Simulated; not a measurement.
# Au(100) / 3.5 Å vacuum / V(100): current against voltage

How does Au(100) / 3.5 Å vacuum / V(100) conduct as the bias rises, and where does the voltage fall?

Main program and level: unnamed code; plane-wave DFT, LDA, PAW files; density and current solved under bias between two reservoirs (Landauer), atoms on ideal sites; PAW set soft_1.

### Step 1. Set-up

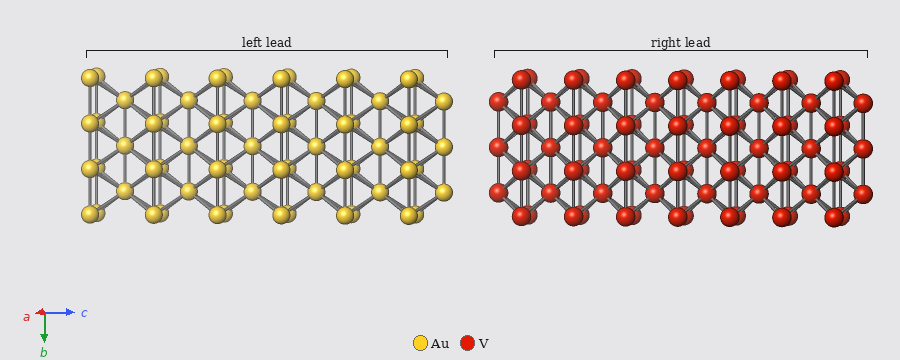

The starting structure, seen from the side, with the c axis across the page (gold yellow, vanadium red). 1×3×1 cells are drawn. Some periodic images of atoms are drawn too.

The cell holds 27 atoms: 12 Au and 15 V. Cell: a = 2.884 Å, b = 2.884 Å, c = 63.254 Å, α = 90.0°, β = 90.0°, γ = 90.0°. It derives from Au and V. Regions: left lead, 12 atoms (12 Au); right lead, 15 atoms (15 V). Vacuum lies along c.

### Step 2. Under bias

The density is solved on a 7×7 mesh with one point along the slab's normal, since vacuum closes the cell; the transmission takes a finer 14×14 mesh, because tunnelling weighs small parts of the zone. The current is taken at 300 K, and the energy step of 0.036 eV resolves that Fermi function; the density is filled with the wider smearing of 0.1 eV, which the coarser mesh needs. The outer part of each lead acts as a reservoir. Both signs of the bias are run because the two electrodes differ.

Contents of input.yaml:

```yaml
crystal:
  lattice:
    - [2.8837582304, 0.0, 0.0]
    - [0.0, 2.8837582304, 0.0]
    - [0.0, 0.0, 63.2535202537]
  atoms:
    - { symbol: Au, position: [0.0, 0.0, 0.1106657775] }
    - { symbol: Au, position: [0.5, 0.5, 0.1429031138] }
    - { symbol: Au, position: [0.0, 0.0, 0.17514045] }
    - { symbol: Au, position: [0.5, 0.5, 0.2073777862] }
    - { symbol: Au, position: [0.0, 0.0, 0.2396151224] }
    - { symbol: Au, position: [0.5, 0.5, 0.2718524587] }
    - { symbol: Au, position: [0.0, 0.0, 0.3040897949] }
    - { symbol: Au, position: [0.5, 0.5, 0.3363271311] }
    - { symbol: Au, position: [0.0, 0.0, 0.3685644673] }
    - { symbol: Au, position: [0.5, 0.5, 0.4008018036] }
    - { symbol: Au, position: [0.0, 0.0, 0.4330391398] }
    - { symbol: Au, position: [0.5, 0.5, 0.465276476] }
    - { symbol: V, position: [0.5, 0.5, 0.5206093648] }
    - { symbol: V, position: [0.0, 0.0, 0.5469468546] }
    - { symbol: V, position: [0.5, 0.5, 0.5732843445] }
    - { symbol: V, position: [0.0, 0.0, 0.5996218343] }
    - { symbol: V, position: [0.5, 0.5, 0.6259593241] }
    - { symbol: V, position: [0.0, 0.0, 0.652296814] }
    - { symbol: V, position: [0.5, 0.5, 0.6786343038] }
    - { symbol: V, position: [0.0, 0.0, 0.7049717936] }
    - { symbol: V, position: [0.5, 0.5, 0.7313092835] }
    - { symbol: V, position: [0.0, 0.0, 0.7576467733] }
    - { symbol: V, position: [0.5, 0.5, 0.7839842631] }
    - { symbol: V, position: [0.0, 0.0, 0.810321753] }
    - { symbol: V, position: [0.5, 0.5, 0.8366592428] }
    - { symbol: V, position: [0.0, 0.0, 0.8629967326] }
    - { symbol: V, position: [0.5, 0.5, 0.8893342225] }
kpoints:
  mp_grid: { grid: [7, 7, 1] }
hamiltonian:
  xc: lda
  pseudopotentials: { kind: paw, paw: { folder: soft_1 }, xc_functional: pbe }
scf:
  occupations: { method: fermi_dirac, width: 0.1 }
  max_iter: 80
output:
  current_voltage:
    leads: [[5, 7], [18, 20]]
    bias: [0.5, -0.5, 1.0, -1.0]
    kmesh: [14, 14]
    de: 0.036
    electrode_ends: [11, 12]
  write_potential: true
  write_density: true
  volumetric_format: npy
  elf: true
```

Run with:

```console
dft run input.yaml --threads 4 --pin off --max-ram 15360MiB --backend cpu --events-out ev --progress --plain --runs-dir out
```

Numbers of over 12 decimals in the logs are rounded to 6 here.

What it wrote:

```text
Engine: dft, aarch64-unknown-linux-gnu
Pseudopotentials: kind: paw
Pseudopotential: Au, paw, valence charge 19, recommended cutoff 420 eV (normal), soft_1/Au.paw
Pseudopotential: V, paw, valence charge 13, recommended cutoff 420 eV (normal), soft_1/V.paw
Functional definition: SPW92
  exchange = slater_x
  correlation = pw_c
Crystal: 27 atoms, lattice volume = 526.020 Å³
Basis set: ecut = 420 eV, 10239 PW (Γ)
Bands: 254, of which v1, the nominal top of the filled ones, is band 212 counted from 1 (211 counted from 0)
Symmetry: 8 space group operations
Space group: P4mm (ITA 99), of the structure as read, at distance tolerance 8.1e-5 Å
k-points: 10 of 49
Non-local potential: Au, projectors of the file, l = 0: 3, l = 1: 2, l = 2: 2, l = 3: 1
Non-local potential: V, projectors of the file, l = 0: 3, l = 1: 2, l = 2: 3, l = 3: 1
PAW form: soft (Blöchl's): semilocal exchange-correlation on the pseudo side does not see the compensation charge
PAW frozen core: Au, regenerated for the run's functional, and the local potential with it (the file was generated under x = pbe(κ = 0.804, μ = 0.219515), c = pbe(β = 0.066725))
PAW frozen core: V, regenerated for the run's functional, and the local potential with it (the file was generated under x = pbe(κ = 0.804, μ = 0.219515), c = pbe(β = 0.066725))
PAW one-centre angular grid: Au, 590 points (default); XC on 64 Gauss nodes
PAW one-centre angular grid: V, 590 points (default); XC on 64 Gauss nodes
Initial density: superposition of atomic densities (neutral atoms: chi_scale 0, normalization atom)
Initial wavefunctions: pseudopotential atomic-orbital guess
Functional: x = slater, c = lda
SCF iter   1: F=—  HF=-197410.189180 eV  |F-HF|=—  |Δ(HF+E_count)|=         —  Δρ=3.71e-1  dr2=1.71e5  ethr=3.10e-3  ⟨swp⟩=6.8  Hψ=9229  notcnv=0
preconditioner: auto → LDOS  [metal: Δε(μ)=0.012 eV  Ē_g=3.598 eV  σ=0.100 eV  W_gap=0.03  n_scr=168 (ndim 8)  ℏωp=23.3 eV  f_vac=0.180  D(μ)=51.32/eV (n_scr^D=604)  β→1.0]
SCF iter   2: F=—  HF=-197347.620624 eV  |F-HF|=—  |Δ(HF+E_count)|=    6.26e1  Δρ=2.16e-1  dr2=1.31e3  ethr=3.10e-3  ⟨swp⟩=4.1  Hψ=7019  notcnv=0  defer=1
SCF iter   3: F=—  HF=-197299.873581 eV  |F-HF|=—  |Δ(HF+E_count)|=    4.77e1  Δρ=5.48e-2  dr2=6.19e2  ethr=3.10e-3  ⟨swp⟩=3.1  Hψ=6721  notcnv=0  defer=3
SCF iter   4: F=—  HF=-197298.672132 eV  |F-HF|=—  |Δ(HF+E_count)|=    1.20e0  Δρ=2.83e-2  dr2=2.78e2  ethr=3.10e-3  ⟨swp⟩=2.6  Hψ=3096  notcnv=0  defer=3
SCF iter   5: F=—  HF=-197298.043459 eV  |F-HF|=—  |Δ(HF+E_count)|=   6.29e-1  Δρ=1.17e-2  dr2=8.75e1  ethr=3.10e-3  ⟨swp⟩=3.4  Hψ=3342  notcnv=0  defer=5
SCF iter   6: F=—  HF=-197297.893826 eV  |F-HF|=—  |Δ(HF+E_count)|=   1.50e-1  Δρ=7.38e-3  dr2=3.90e1  ethr=3.10e-3  ⟨swp⟩=2.0  Hψ=2760  notcnv=0  defer=5
SCF iter   7: F=—  HF=-197297.797781 eV  |F-HF|=—  |Δ(HF+E_count)|=   9.60e-2  Δρ=2.42e-3  dr2=1.37e0  ethr=3.10e-3  ⟨swp⟩=1.3  Hψ=2832  notcnv=0  defer=5
SCF iter   8: F=—  HF=-197297.759001 eV  |F-HF|=—  |Δ(HF+E_count)|=   3.88e-2  Δρ=8.51e-4  dr2=1.74e-1  ethr=3.24e-4  ⟨swp⟩=2.7  Hψ=4169  notcnv=0  defer=4
SCF iter   9: F=—  HF=-197297.757603 eV  |F-HF|=—  |Δ(HF+E_count)|=   1.40e-3  Δρ=3.36e-4  dr2=7.08e-2  ethr=4.10e-5  ⟨swp⟩=2.0  Hψ=2810  notcnv=0  defer=4
SCF iter  10: F=—  HF=-197297.757406 eV  |F-HF|=—  |Δ(HF+E_count)|=   1.98e-4  Δρ=7.66e-5  dr2=2.32e-4  ethr=1.67e-5  ⟨swp⟩=1.9  Hψ=3156  notcnv=0  defer=4
SCF iter  11: F=—  HF=-197297.757276 eV  |F-HF|=—  |Δ(HF+E_count)|=   1.29e-4  Δρ=2.65e-5  dr2=2.63e-5  ethr=5.49e-8  ⟨swp⟩=2.9  Hψ=4045  notcnv=0  defer=4
SCF iter  12: F=—  HF=-197297.757225 eV  |F-HF|=—  |Δ(HF+E_count)|=   5.12e-5  Δρ=9.21e-6  dr2=3.60e-6  ethr=6.21e-9  ⟨swp⟩=1.9  Hψ=3502  notcnv=0  defer=4
SCF iter  13: F=—  HF=-197297.757225 eV  |F-HF|=—  |Δ(HF+E_count)|=   1.47e-7  Δρ=3.56e-6  dr2=4.58e-7  ethr=8.51e-10  ⟨swp⟩=2.0  Hψ=3191  notcnv=0  defer=4
SCF iter  14: F=-197297.757225 eV  HF=-197297.757225 eV  |F-HF|=2.67e-8  |Δ(HF+E_count)|=   1.51e-9  Δρ=1.01e-6  dr2=3.37e-8  ethr=2.36e-11  ⟨swp⟩=7.7  Hψ=7502  notcnv=0
SCF 1 converged in 14 iterations: F = -197297.757225 eV  dr2 = 3.37e-8
[...]
bias +0 V, iteration  1: dr2 3.70e-1 eV, mean Fermi level 13.0597 eV
bias +0 V, iteration  2: dr2 7.74e-3 eV, mean Fermi level 13.0606 eV
bias +0 V, iteration  3: dr2 1.50e-3 eV, mean Fermi level 13.0642 eV
bias +0 V, iteration  4: dr2 6.25e-5 eV, mean Fermi level 13.0648 eV
bias +0 V, iteration  5: dr2 1.72e-5 eV, mean Fermi level 13.0652 eV
bias +0 V, iteration  6: dr2 2.11e-6 eV, mean Fermi level 13.0654 eV
bias +0 V, iteration  7: dr2 6.88e-8 eV, mean Fermi level 13.0654 eV
bias +0.5 V, iteration  1: dr2 1.24e2 eV, mean Fermi level 13.2414 eV
bias +0.5 V, iteration  2: dr2 2.27e1 eV, mean Fermi level 13.1453 eV
bias +0.5 V, iteration  3: dr2 1.83e-1 eV, mean Fermi level 13.0836 eV
bias +0.5 V, iteration  4: dr2 6.42e-3 eV, mean Fermi level 13.0753 eV
bias +0.5 V, iteration  5: dr2 6.80e-4 eV, mean Fermi level 13.0738 eV
bias +0.5 V, iteration  6: dr2 2.93e-5 eV, mean Fermi level 13.0740 eV
bias +0.5 V, iteration  7: dr2 1.12e-6 eV, mean Fermi level 13.0740 eV
[...]
bias -1 V, iteration  6: dr2 1.54e-4 eV, mean Fermi level 13.0499 eV
bias -1 V, iteration  7: dr2 3.99e-5 eV, mean Fermi level 13.0498 eV
bias -1 V, iteration  8: dr2 1.88e-6 eV, mean Fermi level 13.0499 eV
bias -1 V, iteration  9: dr2 2.95e-7 eV, mean Fermi level 13.0499 eV
bias -1 V, iteration 10: dr2 1.96e-8 eV, mean Fermi level 13.0499 eV
transmission: 112 of 1116 steps passed
transmission: 228 of 1116 steps passed
[...]
transmission: 1116 of 1116 steps passed
WARN: The output density's exchange-correlation potential varies sharply where the density is thin. Do not read a vacuum level from v_tot or v_xc, or from such a field of the output density. On a cell that repeats whose density bears no net charge and no dipole along the vacuum's axis use v_es (v_loc + v_h of the components); under efield.dipole_correction with no amplitude use v_es + v_field, which holds any externa [...]
SCF converged after 14 iterations
Free energy (F): -197297.757225 eV
Harris-Foulkes:  -197297.757225 eV  (|F-HF|=2.67e-8)
Internal energy: -197296.825137 eV  (E = F + TS)
E sigma→0 (E₀):  -197297.291181 eV
Entropy (-TS):   -0.932088 eV (-34.522 meV/atom)
Fermi energy:    13.053733 eV
--- Per-component energies (eV) ---
  E_band       = -7011.201006
  E_kinetic    = 11350.042887
  E_local      = -757974.989483  (includes V_loc(G=0)·N_el)
  E_nonlocal   = 2552.537029
  E_hartree    = 375182.801674
  E_xc         = -4272.411296
  E_vxc        = -5300.164747  (∫ρ·V_xc dr)
  E_paw        = -129478.085506  (= ΣΔE_a)
  E_vpaw       = -8004.341155  (= ΣTr[D̂ρ^β])
  E_aug_tail   = 0.032388  (compensation charges beyond the density's cutoff)
  E_ewald      = 305331.781965
  E_core_change = 11.465204  (= ΣΔE_core)
  E_smearing   = -0.932088  (= −TS)
  E_closure    = 0.000000  (closes the sum)
  Σ components = -197297.757225   (vs F -197297.757225, Δ=0.00e0)
--- Band table (eV; the first three rows and the last of 10) ---
  k-point 0: bands = [... 208 lower, 13.1552, 13.2158, 13.2158, 13.2921, 13.3170, 13.3170, 13.3468, 13.4587, ... 38 higher]
  k-point 1: bands = [... 208 lower, 13.1606, 13.1677, 13.2013, 13.2166, 13.2236, 13.2745, 13.2846, 13.4198, ... 38 higher]
  k-point 2: bands = [... 208 lower, 12.8467, 12.8648, 12.8999, 12.9628, 12.9828, 13.1589, 13.1858, 13.4119, ... 38 higher]
  k-point 9: bands = [... 208 lower, 13.5859, 13.9031, 13.9582, 14.2153, 14.2850, 14.4749, 14.5331, 14.5941, ... 38 higher]
--- Current–voltage curve ---
  leads      : [5, 7] from 7.00 to 29.43 and [18, 20] from 32.93 to 56.25 Å, reservoirs outside 21.27 and 41.41
  electrodes : end at 29.43 and 32.93 Å
  density    : 331 bands, filled at a thermal energy of 1.000e-1 eV; current at 300 K
  bias (V)   current (A)   every other point   every other energy   edges, levels   drop (V)   electrons moved   misfit (meV)   iterations
        +0      0.0000e0            0.0000e0             0.0000e0        0.0000e0     +0.000            0.00e0          149.4   7
      +0.5     8.7850e-6           8.6894e-6            8.7992e-6       6.5813e-9     +0.426           6.14e-3          142.0   9
      -0.5    -8.8614e-6          -9.6097e-6           -8.8450e-6       5.8686e-7     -0.414          -5.63e-3          142.9   8
        +1     1.4599e-5           1.2714e-5            1.4605e-5       2.6007e-8     +0.866           6.61e-3          129.4   10
        -1    -1.4526e-5          -1.4780e-5           -1.4478e-5       1.1645e-6     -0.825          -1.06e-2          131.9   10
  At 0 V the conductance is 2.0023e-5 S, 2.4077e14 S/m².
```

It took 23 min on 4 threads of Arm Neoverse V1, shared host; peak memory 4.4 GiB.

This run has no spin polarisation, although V can carry a moment.

Numbers from this step:

```yaml
free_energy: -197297.7572 eV
energy_at_zero_smearing: -197297.2912 eV
fermi_energy: 13.05 eV
conductance_at_0_v: 2.41e14 S/m²
conductance_at_0_v_per_cell: 0.2584 G₀
current_at_0p5_v: 8.78e-6 A
voltage_drop_at_0p5_v: 0.4261 V
current_at_minus_0p5_v: -8.86e-6 A
voltage_drop_at_minus_0p5_v: -0.4137 V
current_at_1_v: 1.46e-5 A
voltage_drop_at_1_v: 0.8665 V
current_at_minus_1_v: -1.45e-5 A
voltage_drop_at_minus_1_v: -0.8254 V
cell_area: 8.316 Å²
i_v_at_the_lowest_positive_bias_per_cell: 0.2268 G₀
```

Cell area 8.316 Å². Current through one cell, I against bias:

```
bias (V)  current through one cell, I (μA)
  -1.000                             -14.5
  -0.500                             -8.86
   0.000                                 0
   0.500                              8.78
   1.000                              14.6
```

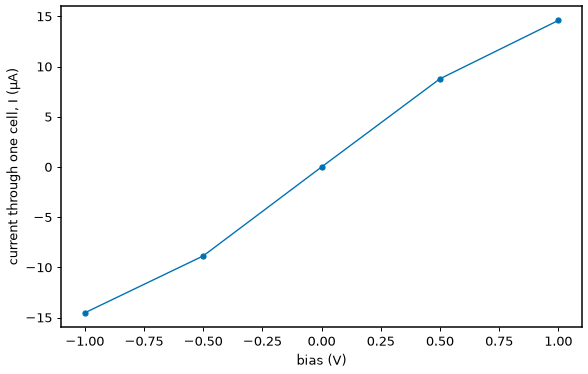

Current through one cell, I against bias.

Curves for up to five of the biases; the window between the two Fermi levels is ±V/2. Transmission per spin, zone mean against energy, zero at the mean Fermi level; read off at these points:

```
energy (eV)    0 V  0.5 V  -0.5 V    1 V    -1 V
      -0.70      -      -       -  0.192   0.108
      -0.60      -      -       -  0.266   0.113
      -0.50      -  0.224   0.117  0.267  0.0853
      -0.43      -  0.295   0.153  0.268   0.106
      -0.40      -  0.291   0.165  0.272   0.116
      -0.30      -  0.262   0.222  0.269   0.132
      -0.29      -  0.267   0.223  0.271   0.133
      -0.25  0.250  0.272   0.180  0.285   0.169
      -0.22  0.276  0.270   0.177  0.273   0.153
      -0.20  0.279  0.272   0.186  0.260   0.160
      -0.10  0.237  0.269   0.220  0.216   0.188
      -0.04  0.261  0.257   0.232  0.184   0.185
       0.00  0.259  0.245   0.233  0.158   0.164
       0.10  0.253  0.162   0.233  0.133   0.206
       0.18  0.212  0.189   0.264  0.154   0.245
       0.20  0.211  0.194   0.262  0.150   0.237
       0.29      -  0.198   0.242  0.105   0.254
       0.30      -  0.184   0.237  0.108   0.251
       0.40      -  0.158   0.225  0.125   0.279
       0.50      -  0.116   0.190  0.126   0.240
       0.60      -      -       -  0.135   0.219
       0.70      -      -       -  0.157   0.212
```

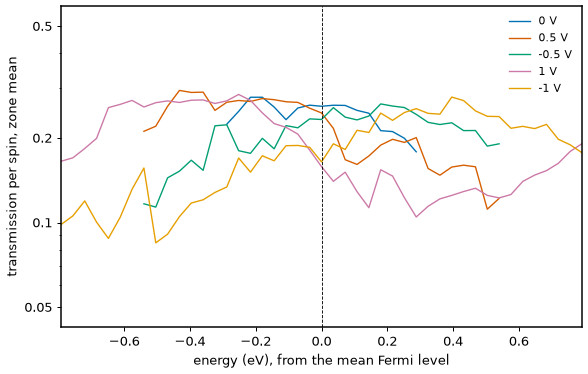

Transmission per spin, zone mean, plotted against energy.

The open channels of the leads at 0 V, zone mean by energy, zero at the Fermi level:

```
energy (eV)  channels left  channels right
     -0.288          0.903            1.77
     -0.252          0.862            1.81
     -0.216          0.862            1.89
     -0.180          0.883            2.04
     -0.144          0.903            2.10
     -0.108          0.903            1.87
     -0.072          0.903            1.97
     -0.036          0.903            1.99
      0.000          0.944            1.97
      0.036          0.944            1.89
      0.072          0.944            1.79
      0.108          0.944            1.76
      0.144          0.944            1.84
      0.180          0.944            1.72
      0.216          0.985            1.70
      0.252          0.944            1.54
      0.288          0.985            1.49
```

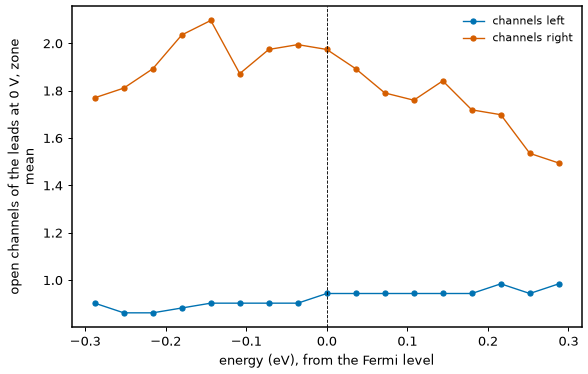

Open channels of the leads at 0 V, zone mean, plotted against energy.

The Hartree potential energy less that at 0 V, planar mean by z:

```
z (Å)  0.5 V (eV)  -0.5 V (eV)  1 V (eV)  -1 V (eV)
    5       0.219       -0.227     0.432     -0.450
   10       0.246       -0.250     0.485     -0.501
   15       0.219       -0.221     0.436     -0.453
   20       0.210       -0.204     0.419     -0.409
   25       0.206       -0.195     0.404     -0.375
   30       0.192       -0.188     0.380     -0.382
   35      -0.160        0.146    -0.330      0.286
   40      -0.213        0.214    -0.432      0.433
   45      -0.225        0.222    -0.463      0.450
   50      -0.240        0.240    -0.483      0.482
   55      -0.241        0.242    -0.485      0.484
   60      -0.164        0.162    -0.332      0.327
```

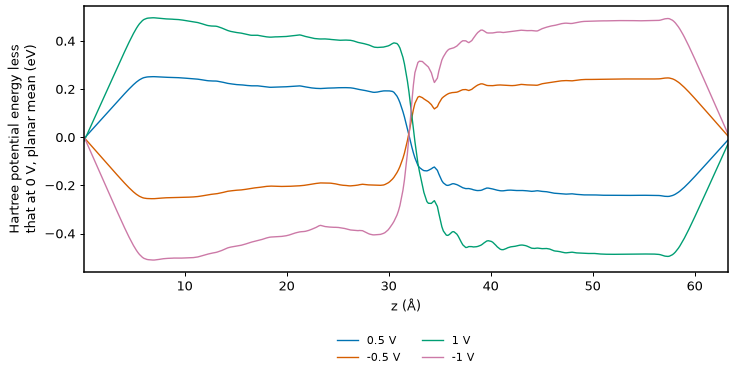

Hartree potential energy less that at 0 V, planar mean, plotted against z.

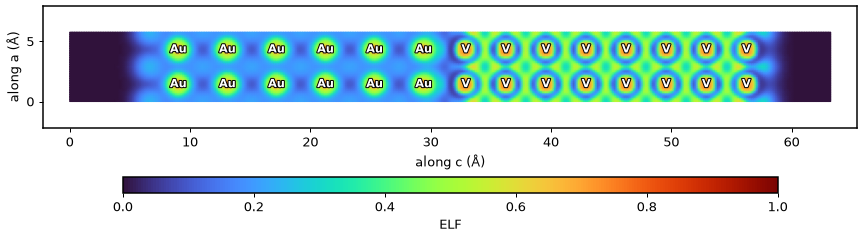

ELF in the ca plane at fractional y = 0.500, with atoms of Au and V within 0.2 Å of it. It is the smooth field of the valence electrons, not physical close to the nuclei.

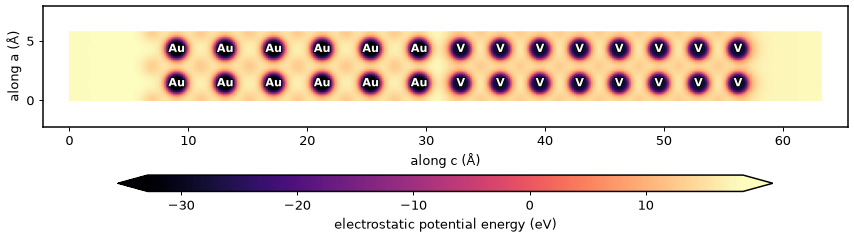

Electrostatic potential energy in the ca plane at fractional y = 0.500, with atoms of Au and V within 0.2 Å of it. With pseudopotentials it is smooth inside the atoms' cores, unlike the true potential.

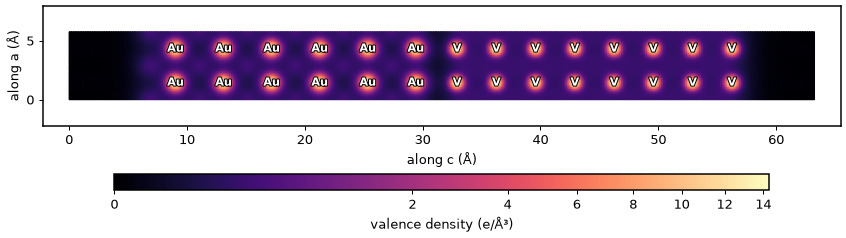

Valence density in the ca plane at fractional y = 0.500, with atoms of Au and V within 0.2 Å of it. It is the smooth field of the valence electrons, not physical close to the nuclei. The colour scale is stretched toward low values.

The biased cycles converged, and the potential of a lead differs from one period to the next by at most 149 meV, more than the few hundredths of an eV wanted.

By hand: at 1 V the transmission averages 0.189 per spin between −V/2 and V/2, so I ≈ G0 T V = 7.748×10⁻⁵ S × 0.189 × 1 V = 1.5e-5 A, against 1.5e-5 A from the program's sum.

### Step 3. Differences of the sweep

This step: plane-wave DFT, LDA, PAW files; density and current solved under bias between two reservoirs (Landauer), differences of the sweep; PAW set soft_1.

The dI/dV by differences by bias:

```
bias (V)  dI/dV by differences (G0 a cell)
  -0.750                             0.146
  -0.250                             0.229
   0.250                             0.227
   0.750                             0.150
```

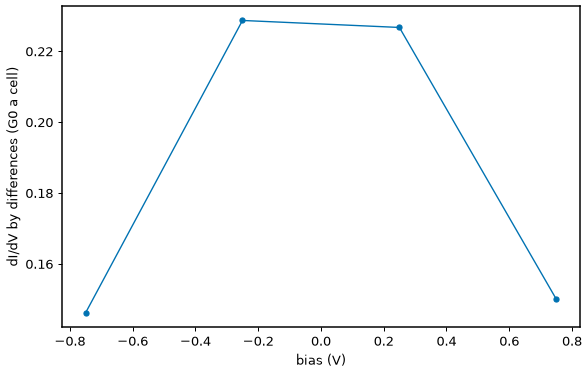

dI/dV by differences, plotted against bias.

Rectification, by row:

```
|V| (V)  I(+V) / |I(-V)|
    0.5           0.9914
      1            1.005
```

### Step 4. Outcome

```json
{
 "conductance at 0 V": "2.4e14 S/m²",
 "current density at -1 V": "-1.75e14 A/m²",
 "current density at -0.5 V": "-1.07e14 A/m²",
 "current density at 0.5 V": "1.06e14 A/m²",
 "current density at 1 V": "1.76e14 A/m²",
 "voltage drop at 1 V": "0.866 V"
}
```

The junction passes 1.8e14 A/m² at 1 V and has a conductance of 2.4e14 S/m² at 0 V. With 0.26 G0 per surface cell the junction lies between tunnelling and contact. 86.6 % of the bias falls between the cuts in the two leads at 1 V, the rest at the reservoirs. From 0.5 to 1 V in size, I/V changes by a factor of 0.83 on the positive branch (sublinear) and 0.82 on the negative one (sublinear). At ±1 V the two directions differ by 0.50 % (16 % on the half mesh), too little to show a rectification. The leads' potential fails to repeat by up to 149 meV, more than the few hundredths of an eV wanted. On every other k-point the current differs by up to 13 % (at 1 V), so the mesh isn't converged. Spin-orbit coupling is left out, which matters for Au. V(100) is compressed by 4.7 % in plane to fit Au(100), at its own atomic volume.

[Logs are printed without paths, hosts, clocks, repeated set-up lines and the standing remarks that a program may print on its own settings, such as how far it seeks lower states.]

[Hosts, paths, dates, database ids (printed as entryN), source tags and the programs' standing remarks are cut or masked in the printed files.]
